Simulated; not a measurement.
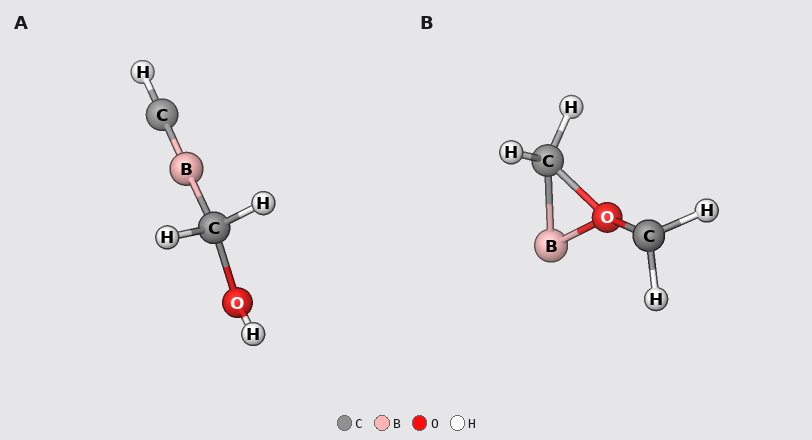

2 stationary structures of one formula. State: charge −1, singlet. Geometries: PBE0-D4/def2-TZVPD. Electronic energies: PBE0-D4/def2-TZVPD, without zero-point energy. No frequency run is at hand to confirm each as a minimum. Each is one conformer, not always the lowest.

### Rank them by energy, lowest first.

A is lowest (Cs); B lies 3.060 eV above it (C1).

Run times: of two timed runs behind this (PBE0-D4/def2-TZVPD; inputs of 8 atoms), the shorter took 26 s of wall time and the longer 32 s, on 2 threads of Arm Neoverse V2. The hosts were shared, and the program was a development build.
